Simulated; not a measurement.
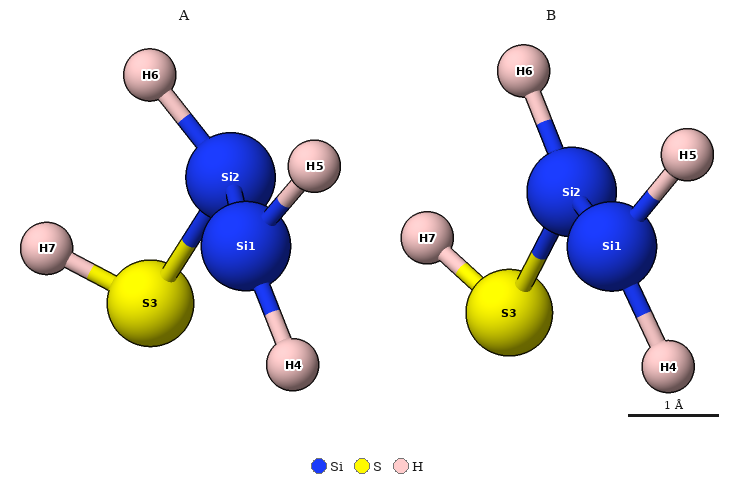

Two geometries of Si2H4S, drawn at one scale. One is the start of a relaxation, the other its converged end. Style: ball-and-stick. Shown from a free direction.

The calculation used RKS PBE0-D4/def2-TZVP. (force threshold 0.005 eV/Å; at most 200 steps)

**Which geometry has the lower energy?**

Structure B is the relaxed one. The largest move after the best rigid fit is that of Si2, 0.37 Å. Largest moves by element: Si 0.37 Å, H 0.33 Å, S 0.17 Å. Near-neighbour distances that change, for instance: Si2–S3 2.186 → 2.120 Å, Si1–Si2 2.217 → 2.185 Å, S3–H7 1.324 → 1.344 Å, Si1–H4 1.469 → 1.489 Å. Among the angles between lasting bonds that change: Si2–Si1–H4 124.1° → 113.1°, S3–Si2–H6 100.0° → 109.3°, Si1–Si2–S3 114.2° → 122.9°. After 9 accepted moves (11 points after the start) the energy has fallen by 5.46 kcal/mol. Largest force component: 1 eV/Å at the start, 0.0028 eV/Å at the end. The line search rejected the trial steps at points 4, 9 of the run, counted from 0. The run took 30 s on 2 threads of Arm Neoverse V1 (shared host).
